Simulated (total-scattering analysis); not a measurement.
# The surroundings of an atom in liquid Al₂O₃

The sample is liquid Al₂O₃ at 2500 K, 70 atoms in a periodic box. The method: ab initio molecular dynamics, DFT, PBE, plane waves, PAW, Langevin thermostat, no spin, fixed volume, run in the unnamed code. The density is 2.85 g/cm³, the mean pressure 0.8 GPa. All curves are averages over 1.1 ps. That is long enough for bond lengths and angles, too short for slow changes of the network. It starts from the last frame of a classical run.

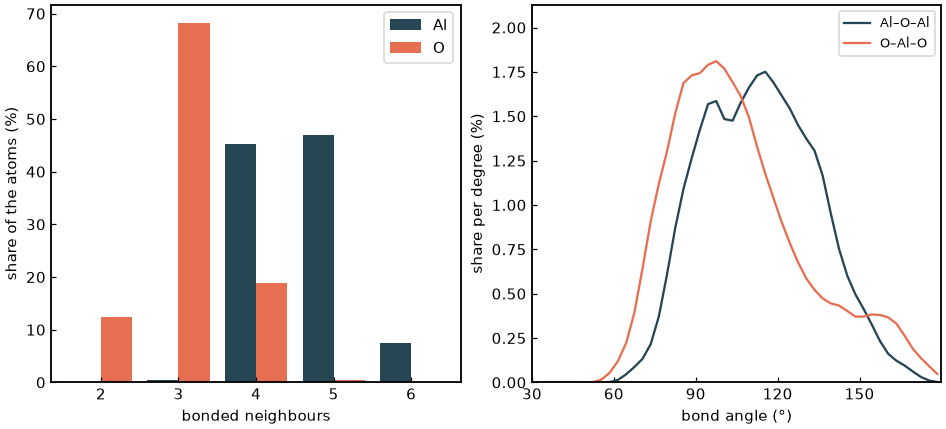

Two atoms count as bonded up to 2.62 Å for Al–O, the first minimum of their pair function; no other pairs are counted. Al atoms have four or five neighbours about equally often (45 and 47 %; 4.61 on average). 68 % of the O atoms have three neighbours (3.07 on average). The Al–O–Al angle is most common between 94° and 128°. The O–Al–O angle is most common between 82° and 110°.

Unless a measurement is named, the values are calculated.

Cost of the run (unnamed code, dynamics of 954 steps, PBE, Al2O3, 70 atoms, k-mesh 1×1×1, cutoff 420 eV): 58 min of wall time on 4 threads of Arm Neoverse V2, shared host.
